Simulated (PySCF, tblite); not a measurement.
**C₆H₁₃BNPSi: geometry, infrared bands and NMR shifts**

Aim: predict the infrared bands and NMR shifts of C₆H₁₃BNPSi (`[BH3-][P@+]1(CC#N)CCC=C1[SiH3]`).

Programs: tblite 0.8.0 and PySCF 2.14.0, with density-fitted response routines of our own. Each step states its level of theory. These are calculated values for one molecule in the gas phase, unless marked as measured. Atoms are numbered from 0 throughout.

### Step 1. The molecule as given

23 atoms, charge 0, multiplicity 1; geometry from: force field or distance geometry start.

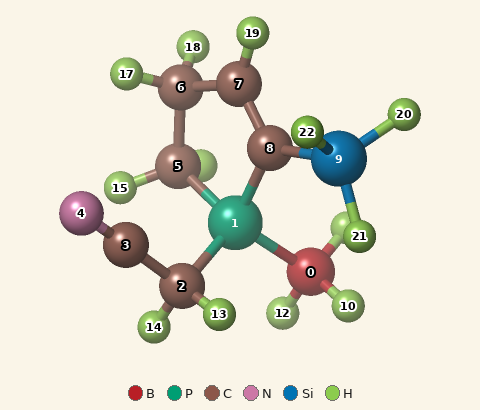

The starting geometry (boron red, phosphorus teal, carbon brown, nitrogen pink, silicon blue, hydrogen green), atoms numbered.

### Step 2. Geometry optimisation with GFN2-xTB

The job: settings as JSON, then the geometry in Å.

```
{"job": {"kind": "relax", "xc": "GFN2-xTB", "basis": "xTB"}, "charge": 0, "multiplicity": 1}
B     -1.028700    -1.697000    -1.399900
P     -0.632400    -0.363000    -0.120200
C     -1.094100    -0.874700     1.573200
C     -0.733600     0.176600     2.523600
N     -0.440400     0.989900     3.298800
C     -1.284900     1.257100    -0.569100
C     -0.080800     2.228400    -0.573600
C      1.201500     1.440700    -0.434400
C      1.065200     0.135700    -0.192200
Si     2.470500    -1.014000     0.085800
H     -0.537000    -2.726700    -1.080600
H     -0.618900    -1.361700    -2.459200
H     -2.223600    -1.829200    -1.454400
H     -0.577900    -1.815600     1.828600
H     -2.203000    -1.026000     1.610000
H     -2.056700     1.582400     0.173300
H     -1.727300     1.205900    -1.577900
H     -0.159700     2.920600     0.288800
H     -0.062400     2.816100    -1.506200
H      2.173200     1.916500    -0.486800
H      3.315900    -1.036300    -1.117200
H      1.959200    -2.360200     0.357000
H      3.271100    -0.538700     1.242700
```

Run with:

```console
$ OMP_NUM_THREADS=1 python probes_run.py task.json out
```

The driver reads the jobs from task.json and runs them one after another.

What it wrote:

```text
step      E/eV     max force
  0    -756.92433    2.315
  1    -757.03529    5.282
  2    -757.11990    2.780
  3    -757.20143    0.641
  4    -757.22623    0.354
  5    -757.25084    0.654
  6    -757.25756    0.229
  7    -757.26054    0.176
  8    -757.26442    0.293
  9    -757.26796    0.277
 10    -757.27118    0.132
 11    -757.27368    0.107
 12    -757.27576    0.155
 13    -757.27793    0.161
 14    -757.28061    0.142
 15    -757.28340    0.136
 16    -757.28576    0.149
 17    -757.28776    0.156
 18    -757.28985    0.107
 19    -757.29235    0.122
 20    -757.29514    0.128
 21    -757.29776    0.148
 22    -757.29997    0.112
 23    -757.30201    0.145
 24    -757.30418    0.133
 25    -757.30616    0.114
 26    -757.30759    0.085
 27    -757.30879    0.109
 28    -757.31009    0.115
 29    -757.31138    0.097
 30    -757.31238    0.071
 31    -757.31299    0.055
 32    -757.31342    0.060
 33    -757.31384    0.061
 34    -757.31425    0.065
 35    -757.31458    0.052
 36    -757.31483    0.029
 37    -757.31504    0.033
 38    -757.31525    0.036
 39    -757.31545    0.037
 40    -757.31563    0.026
 41    -757.31580    0.024
 42    -757.31597    0.030
 43    -757.31615    0.034
 44    -757.31633    0.029
 45    -757.31651    0.029
 46    -757.31668    0.029
 47    -757.31685    0.035
 48    -757.31705    0.033
 49    -757.31726    0.030
 50    -757.31744    0.027
 51    -757.31759    0.030
 52    -757.31773    0.029
 53    -757.31789    0.032
 54    -757.31810    0.046
 55    -757.31837    0.052
 56    -757.31867    0.058
 57    -757.31895    0.042
 58    -757.31918    0.035
 59    -757.31943    0.038
 60    -757.31972    0.048
 61    -757.32004    0.054
 62    -757.32032    0.045
 63    -757.32057    0.041
 64    -757.32080    0.043
 65    -757.32105    0.038
 66    -757.32129    0.034
 67    -757.32152    0.035
 68    -757.32172    0.036
 69    -757.32191    0.032
 70    -757.32209    0.033
 71    -757.32228    0.037
 72    -757.32246    0.036
 73    -757.32264    0.030
 74    -757.32281    0.029
 75    -757.32296    0.026
 76    -757.32310    0.030
 77    -757.32325    0.039
 78    -757.32341    0.029
 79    -757.32357    0.031
 80    -757.32370    0.025
 81    -757.32383    0.026
 82    -757.32394    0.025
 83    -757.32404    0.024
 84    -757.32414    0.023
 85    -757.32427    0.027
 86    -757.32442    0.029
 87    -757.32457    0.027
 88    -757.32470    0.029
 89    -757.32481    0.028
 90    -757.32492    0.023
 91    -757.32504    0.024
 92    -757.32517    0.029
 93    -757.32529    0.025
 94    -757.32541    0.028
 95    -757.32552    0.025
 96    -757.32562    0.020
 97    -757.32572    0.024
 98    -757.32583    0.025
 99    -757.32596    0.032
100    -757.32614    0.028
101    -757.32636    0.034
102    -757.32660    0.036
103    -757.32685    0.034
104    -757.32709    0.033
105    -757.32732    0.031
106    -757.32751    0.027
107    -757.32767    0.030
108    -757.32780    0.061
109    -757.32791    0.044
110    -757.32799    0.015
111    -757.32805    0.015
112    -757.32807    0.015
113    -757.32812    0.012
114    -757.32816    0.010
115    -757.32819    0.010
116    -757.32821    0.011
117    -757.32823    0.012
118    -757.32826    0.013
119    -757.32831    0.015
120    -757.32838    0.017
121    -757.32845    0.020
122    -757.32856    0.028
123    -757.32871    0.036
124    -757.32893    0.037
125    -757.32919    0.037
126    -757.32942    0.029
127    -757.32960    0.032
128    -757.32973    0.029
129    -757.32982    0.018
130    -757.32987    0.021
131    -757.32992    0.017
132    -757.32999    0.017
133    -757.33007    0.020
134    -757.33018    0.019
135    -757.33028    0.022
136    -757.33037    0.022
137    -757.33046    0.025
138    -757.33059    0.026
139    -757.33082    0.037
140    -757.33119    0.061
141    -757.33167    0.076
142    -757.33166    0.109
143    -757.33089    0.136
144    -757.33296    0.044
145    -757.33349    0.057
146    -757.33496    0.087
147    -757.33583    0.088
148    -757.33720    0.081
149    -757.33803    0.054
150    -757.33860    0.037
151    -757.33886    0.046
152    -757.33924    0.044
153    -757.33954    0.050
154    -757.33988    0.035
155    -757.34018    0.047
156    -757.34054    0.040
157    -757.34097    0.040
158    -757.34142    0.041
159    -757.34170    0.039
160    -757.34204    0.047
161    -757.34235    0.054
162    -757.34288    0.061
163    -757.34349    0.061
164    -757.34450    0.107
165    -757.34493    0.073
166    -757.34553    0.073
167    -757.34606    0.041
168    -757.34631    0.026
169    -757.34662    0.036
170    -757.34697    0.031
171    -757.34715    0.026
172    -757.34727    0.023
173    -757.34736    0.022
174    -757.34742    0.021
175    -757.34746    0.017
176    -757.34749    0.015
177    -757.34752    0.013
178    -757.34754    0.013
179    -757.34757    0.011
180    -757.34759    0.012
181    -757.34762    0.014
182    -757.34764    0.014
183    -757.34768    0.012
184    -757.34772    0.018
185    -757.34778    0.020
186    -757.34786    0.018
187    -757.34794    0.022
188    -757.34801    0.023
189    -757.34809    0.020
190    -757.34816    0.018
191    -757.34823    0.017
192    -757.34827    0.013
193    -757.34829    0.010
194    -757.34831    0.008
```

Relaxation path: (not every step is listed)

| step | energy from step 0 (eV) | largest force (eV/Å) |
| --- | --- | --- |
| 0 | 0.0000 | 2.3146 |
| 1 | -0.1110 | 5.2822 |
| 2 | -0.1956 | 2.7795 |
| 3 | -0.2771 | 0.6414 |
| 4 | -0.3019 | 0.3538 |
| 5 | -0.3265 | 0.6544 |
| 6 | -0.3332 | 0.2289 |
| 7 | -0.3362 | 0.1760 |
| 8 | -0.3401 | 0.2927 |
| 26 | -0.3833 | 0.0852 |
| 44 | -0.3920 | 0.0287 |
| 62 | -0.3960 | 0.0446 |
| 80 | -0.3994 | 0.0251 |
| 98 | -0.4015 | 0.0255 |
| 116 | -0.4039 | 0.0113 |
| 134 | -0.4058 | 0.0190 |
| 152 | -0.4149 | 0.0439 |
| 170 | -0.4226 | 0.0314 |
| 188 | -0.4237 | 0.0227 |
| 189 | -0.4238 | 0.0200 |
| 190 | -0.4238 | 0.0181 |
| 191 | -0.4239 | 0.0173 |
| 192 | -0.4239 | 0.0135 |
| 193 | -0.4240 | 0.0102 |
| 194 | -0.4240 | 0.0075 |

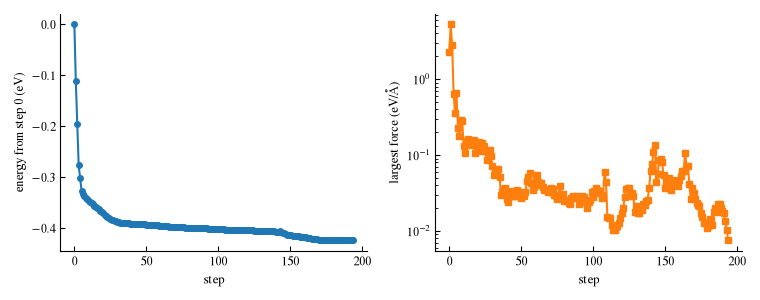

Energy and largest force along the relaxation.

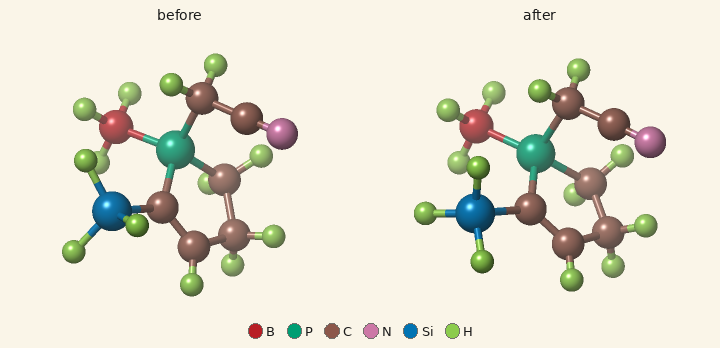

The geometry before (left) and after (right).

Distances of close pairs at the start and the end, largest changes first:

| bond | before (Å) | after (Å) | change (Å) |
| --- | --- | --- | --- |
| P1–C5 | 1.803 | 1.851 | +0.048 |
| C8–Si9 | 1.837 | 1.881 | +0.045 |
| P1–C8 | 1.771 | 1.814 | +0.043 |
| P1–C2 | 1.828 | 1.870 | +0.042 |
| C2–C3 | 1.462 | 1.429 | -0.034 |
| C5–H15 | 1.119 | 1.091 | -0.028 |
| C2–H14 | 1.120 | 1.095 | -0.025 |
| Si9–H22 | 1.485 | 1.463 | -0.022 |

The next job starts from the end point, and lists it.

### Step 3. Harmonic vibrations with GFN2-xTB

The job: settings as JSON, then the geometry in Å.

```
{"job": {"kind": "ir", "xc": "GFN2-xTB", "basis": "xTB"}, "charge": 0, "multiplicity": 1}
B     -1.053814    -1.844827    -1.523329
P     -0.602166    -0.432587    -0.315495
C     -1.099091    -0.808394     1.447946
C     -0.808264     0.290283     2.313454
N     -0.569399     1.192098     2.976353
C     -1.240704     1.280871    -0.605520
C     -0.099767     2.257493    -0.287471
C      1.167207     1.474135    -0.145301
C      1.105575     0.143837    -0.112541
Si     2.525448    -1.080535     0.044192
H     -0.497969    -2.806555    -1.088605
H     -0.639971    -1.485846    -2.580913
H     -2.243579    -1.917901    -1.474858
H     -0.547671    -1.699353     1.761789
H     -2.170493    -1.032413     1.454200
H     -2.136060     1.475364    -0.012349
H     -1.521935     1.335148    -1.660524
H     -0.285655     2.786098     0.651946
H      0.005102     3.014071    -1.068658
H      2.094849     2.019734    -0.048532
H      2.573256    -1.905013    -1.160597
H      2.281783    -1.916120     1.226639
H      3.758565    -0.312605     0.218254
```

What it wrote:

```text
mode    cm-1     km/mol
  1      36.5      6.18
  2      63.3      4.13
  3      81.5      2.22
  4      93.1      6.66
  5      99.8      9.60
  6     123.4      2.72
  7     143.6      1.68
  8     171.4      0.26
  9     183.6      0.33
 10     206.4      2.38
 11     226.6      0.84
 12     355.7      3.60
 13     373.1      2.35
 14     378.3      0.57
 15     443.7      2.25
 16     487.2      6.78
 17     539.6     30.28
 18     565.0     77.03
 19     633.5     31.20
 20     663.8     52.62
 21     680.9     10.04
 22     704.1     27.77
 23     736.1     13.11
 24     750.6     72.89
 25     765.1    132.47
 26     772.9    143.53
 27     776.0     91.76
 28     790.1    352.55
 29     798.6     31.26
 30     821.1      6.67
 31     933.6     17.84
 32     947.5     28.50
 33     998.2     17.97
 34    1003.0     49.67
 35    1046.0      1.66
 36    1077.9    110.16
 37    1081.5    111.26
 38    1094.0      2.05
 39    1150.7     69.20
 40    1162.2      8.23
 41    1202.8     33.56
 42    1205.1     31.85
 43    1211.8      3.83
 44    1238.9      3.48
 45    1293.3      2.25
 46    1371.8     13.85
 47    1431.3      2.46
 48    1461.4     16.62
 49    1642.3     74.60
 50    2225.6    255.04
 51    2273.4    278.58
 52    2295.3    212.93
 53    2393.3    275.66
 54    2421.2    189.03
 55    2427.7    159.54
 56    2444.8    137.02
 57    2934.5      2.61
 58    2944.5      1.38
 59    2946.6      3.07
 60    2958.9     22.82
 61    2970.2     18.18
 62    2975.2     21.48
 63    3068.4     34.40
```

The strongest bands and the atoms that carry them (share of the mass-weighted mode):

| cm⁻¹ | km/mol | atoms |
| --- | --- | --- |
| 773 | 143.5 | H21 48 %, H20 33 % |
| 790 | 352.6 | H21 29 %, H22 27 %, H20 16 % |
| 2226 | 255.0 | H21 97 % |
| 2273 | 278.6 | H22 96 % |
| 2295 | 212.9 | H20 96 % |
| 2393 | 275.7 | C3 60 %, N4 39 % |
| 2421 | 189.0 | H10 46 %, H12 44 % |
| 2428 | 159.5 | H12 45 %, H10 45 % |

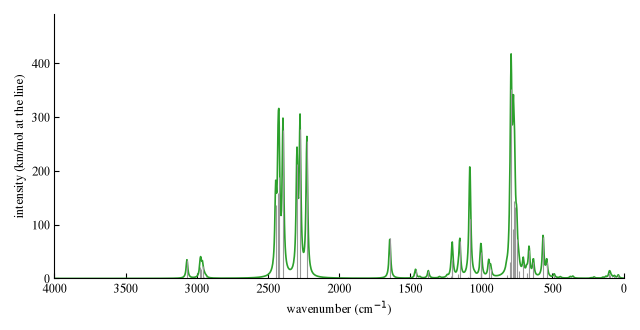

The infrared spectrum from these modes, unscaled. Lines are broadened to a width of 14 cm⁻¹ (Lorentzian).

### Step 4. Shielding tensors: PBE0/pcSseg-1

The job, as its differences from that of step 3:

```diff
@@ -1,2 +1,2 @@
-{"job": {"kind": "ir", "xc": "GFN2-xTB", "basis": "xTB"}, "charge": 0, "multiplicity": 1}
+{"job": {"kind": "nmr", "xc": "PBE0", "basis": "pcSseg-1"}, "charge": 0, "multiplicity": 1}
 B     -1.053814    -1.844827    -1.523329
```

Level: GIAO PBE0/pcSseg-1 NMR shielding, non-relativistic, gas phase.

What it wrote:

```text
coarse grid: 19976 points
cycle   1  E = -946.0115287555  dE =  1.241e+00  |g| = 6.062e-01  |ddm| = 4.420e+00
cycle   2  E = -945.8695922205  dE =  1.419e-01  |g| = 1.015e+00  |ddm| = 1.635e+00
cycle   3  E = -946.1001828550  dE = -2.306e-01  |g| = 2.562e-01  |ddm| = 9.977e-01
cycle   4  E = -946.1152746025  dE = -1.509e-02  |g| = 4.253e-02  |ddm| = 2.202e-01
cycle   5  E = -946.1155606447  dE = -2.860e-04  |g| = 2.338e-02  |ddm| = 5.403e-02
cycle   6  E = -946.1156968370  dE = -1.362e-04  |g| = 5.085e-03  |ddm| = 2.578e-02
cycle   7  E = -946.1157032484  dE = -6.411e-06  |g| = 1.520e-03  |ddm| = 7.127e-03
final grid: 183136 points
cycle   8  E = -946.1734201586  dE = -4.775e-05  |g| = 9.206e-03  |ddm| = 4.259e-02
cycle   9  E = -946.1734074951  dE =  1.266e-05  |g| = 1.160e-02  |ddm| = 2.048e-02
cycle  10  E = -946.1734421632  dE = -3.467e-05  |g| = 1.811e-03  |ddm| = 1.269e-02
cycle  11  E = -946.1734430301  dE = -8.670e-07  |g| = 4.245e-04  |ddm| = 2.033e-03
cycle  12  E = -946.1734430643  dE = -3.415e-08  |g| = 2.086e-04  |ddm| = 5.058e-04
cycle  13  E = -946.1734430728  dE = -8.505e-09  |g| = 8.270e-05  |ddm| = 2.013e-04
cycle  14  E = -946.1734430742  dE = -1.445e-09  |g| = 1.838e-05  |ddm| = 7.220e-05
cycle  15  E = -946.1734430743  dE = -8.617e-11  |g| = 3.600e-06  |ddm| = 2.291e-05
converged SCF energy = -946.1734430743

GIAO shielding tensors (ppm)
atom      isotropic    diamagn.    paramagn.     s11        s22        s33       span
  0 B      147.900     189.913     -42.013    141.008    146.642    156.051     15.043
  1 P      252.452     969.150    -716.697    166.676    277.435    313.246    146.571
  2 C      168.146     256.709     -88.563    154.275    167.966    182.196     27.922
  3 C       65.605     263.439    -197.835    -51.087    -42.282    290.183    341.270
  4 N      -34.804     340.639    -375.444   -203.827   -202.802    302.216    506.042
  5 C      160.189     257.863     -97.675    135.700    165.888    178.978     43.279
  6 C      144.425     252.618    -108.193    121.528    144.826    166.921     45.393
  7 C       14.402     254.963    -240.560    -97.323     14.460    126.069    223.392
  8 C       55.013     270.220    -215.207    -41.426     49.931    156.533    197.959
  9 Si     429.753     881.915    -452.162    402.626    426.846    459.787     57.160
 10 H       30.692      30.106       0.586     27.113     29.598     35.365      8.252
 11 H       30.822      30.079       0.743     27.545     28.851     36.071      8.526
 12 H       30.725      29.725       1.000     27.100     29.272     35.803      8.703
 13 H       29.084      31.311      -2.227     24.983     27.421     34.849      9.865
 14 H       29.259      30.184      -0.925     24.344     27.852     35.581     11.236
 15 H       29.532      33.321      -3.789     25.844     27.384     35.370      9.527
 16 H       29.494      32.998      -3.505     23.559     28.260     36.662     13.103
 17 H       28.248      32.243      -3.995     24.489     26.305     33.949      9.460
 18 H       28.794      30.522      -1.729     23.495     26.866     36.019     12.524
 19 H       24.306      33.308      -9.001     22.404     23.716     26.799      4.395
 20 H       27.192      29.491      -2.299     23.026     26.468     32.083      9.057
 21 H       27.461      30.081      -2.620     23.535     26.836     32.011      8.475
 22 H       27.409      29.588      -2.179     23.655     25.837     32.735      9.079
```

Run time: 71 s. Hardware: 1 thread of Arm Neoverse V2, shared host; peak memory 1.2 GiB.

Shifts follow as δ = σ(reference) − σ, with reference shieldings (ppm) from runs at the same level and on the same kind of geometry: 1H TMS 31.72, 13C TMS 186.9, 29Si TMS 349.2, 15N NH3 267.7, 31P H3PO4 318.4, 11B BF3·OEt2 100.1. The references are single molecules in the gas phase, so shifts against H2O, NH3, PH3, H3PO4 or CFCl3 are not on the usual liquid scales and can be off by tens of ppm. Atoms listed in one row are averaged.

| atoms | environment | σ (ppm) | δ (ppm) | δ scaled to CDCl3 |
| --- | --- | --- | --- | --- |
| C7 | alkene CH | 14.4 | 172.5 | 166.5 |
| C8 | fully substituted alkene carbon | 55.0 | 131.9 | 126.8 |
| C3 | nitrile carbon | 65.6 | 121.3 | 116.5 |
| C6 | allylic sp3 CH2 | 144.4 | 42.5 | 39.6 |
| C5 | sp3 CH2 bonded to P | 160.2 | 26.7 | 24.2 |
| C2 | sp3 CH2 bonded to P, α to a nitrile | 168.1 | 18.8 | 16.4 |
| H19 | hydrogen on an alkene CH | 24.31 | 7.41 | 7.09 |
| H20, H21, H22 | hydrogen on a silicon bonded to C | 27.35 | 4.36 | – |
| H17 | hydrogen on an allylic sp3 CH2 | 28.25 | 3.47 | 3.38 |
| H18 | hydrogen on an allylic sp3 CH2 | 28.79 | 2.92 | 2.86 |
| H13 | hydrogen on an sp3 CH2 bonded to P, α to a nitrile | 29.08 | 2.63 | 2.59 |
| H14 | hydrogen on an sp3 CH2 bonded to P, α to a nitrile | 29.26 | 2.46 | 2.42 |
| H16 | hydrogen on an sp3 CH2 bonded to P | 29.49 | 2.22 | 2.20 |
| H15 | hydrogen on an sp3 CH2 bonded to P | 29.53 | 2.18 | 2.16 |
| H10, H11, H12 | hydrogen on a boron bonded to P | 30.75 | 0.97 | – |
| B0 | boron bonded to P, 3 H | 147.9 | -47.8 | – |
| P1 | phosphorus bonded to 3 C, B, in a 5-membered ring | 252.5 | 65.9 | – |
| N4 | nitrile nitrogen | -34.8 | 302.5 | – |
| Si9 | silicon bonded to C, 3 H | 429.8 | -80.6 | – |

The scaled column applies a straight-line fit of computed shieldings to shifts measured in CDCl3 (root-mean-square error 0.16 ppm for H, 1.9 ppm for C).

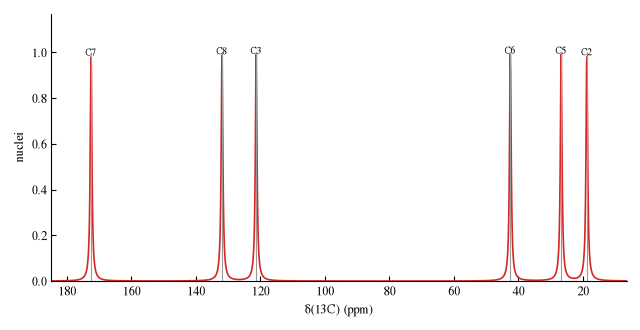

13C lines at the computed shifts, without couplings. Lines are broadened to a width of 0.61 ppm (Lorentzian).

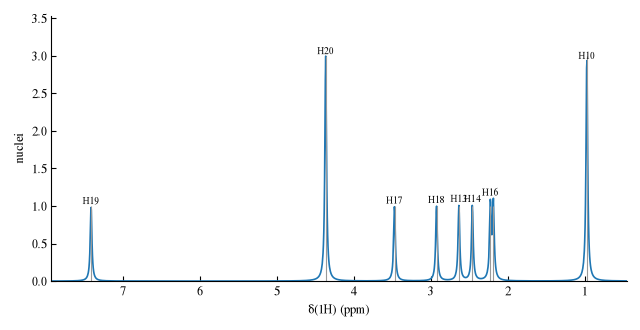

1H lines at the computed shifts, without couplings. Lines are broadened to a width of 0.03 ppm (Lorentzian).

Charges from the same density, by scheme (e):

| atoms | Mulliken | IAO | Hirshfeld | ESP fit |
| --- | --- | --- | --- | --- |
| B0 | -0.14 | -0.69 | -0.16 | -0.28 |
| P1 | 0.34 | 1.05 | 0.38 | 0.64 |
| C2 | -0.32 | -0.50 | -0.08 | -0.72 |
| C3 | 0.08 | 0.14 | 0.08 | 0.54 |
| N4 | -0.25 | -0.25 | -0.22 | -0.50 |
| C5 | -0.41 | -0.46 | -0.10 | -0.29 |
| C6 | -0.16 | -0.27 | -0.06 | -0.08 |
| C7 | -0.03 | -0.08 | 0.00 | 0.05 |
| C8 | -0.62 | -0.51 | -0.15 | -0.34 |
| Si9 | 0.59 | 0.61 | 0.32 | 0.33 |

ESP fit charges:

B0 -0.28; P1 0.64; C2 -0.72; C3 0.54; N4 -0.50; C5 -0.29; C6 -0.08; C7 0.05; C8 -0.34; Si9 0.33; H10 -0.05; H11 -0.06; H12 -0.07; H13 0.26; H14 0.26; H15 0.13; H16 0.12; H17 0.09; H18 0.08; H19 0.10; H20 -0.06; H21 -0.07; H22 -0.07

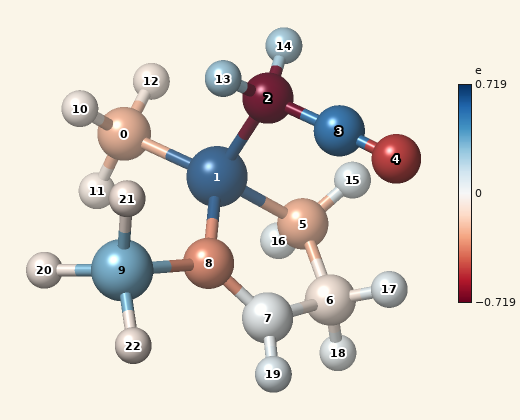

ESP fit charges, as colours on the atoms.

Mayer bond orders: B0–P1 0.88, P1–C2 0.90, C2–C3 1.00, C3–N4 3.01, P1–C5 0.95, C5–C6 1.01, C6–C7 1.05, C7–C8 1.85, C8–Si9 0.84, C8–P1 0.92.

Ring of atoms P1, C5, C6, C7, C8: NICS(0) -3.0, NICS(1) -3.8, NICS(1)zz -5.7 ppm (means of both faces).

### Step 5. Summary of results

| quantity | value |
| --- | --- |
| strongest single infrared mode (GFN2-xTB) | 790 cm⁻¹, 353 km/mol |
| zero-point energy (GFN2-xTB) | 104.8 kcal/mol |
| 13C shifts against TMS (PBE0/pcSseg-1) | 172.5, 131.9, 121.3, 42.5, 26.7, 18.8 ppm |
| 1H shifts against TMS (PBE0/pcSseg-1, means over atoms taken as alike) | 7.41, 4.36, 3.47, 2.92, 2.63, 2.46, 2.22, 2.18, 0.97 ppm |
| 11B shifts against BF3·OEt2 (PBE0/pcSseg-1) | -47.8 ppm |
| 31P shifts against H3PO4 (PBE0/pcSseg-1) | 65.9 ppm |
| 15N shifts against NH3 (PBE0/pcSseg-1) | 302.5 ppm |
| 29Si shifts against TMS (PBE0/pcSseg-1) | -80.6 ppm |

In words: Relaxing lowered the energy by 0.424 eV in 194 steps; the close pair that moved most is P1–C5, from 1.803 to 1.851 Å. All 63 modes are real, so the xTB geometry is a minimum. The strongest single mode, at 790 cm⁻¹, is carried by H21, H22, H20. Unscaled tight-binding wavenumbers are off by several per cent, some by more. Its intensities can rank the bands wrongly. H19 (hydrogen on an alkene CH) lies farthest downfield among hydrogen, at 7.41 ppm; attached to an sp2 carbon and in the plane of the double bond. At PBE0/pcSseg-1: Shielding is most anisotropic at N4 (span 506 ppm, paramagnetic term -375 ppm).
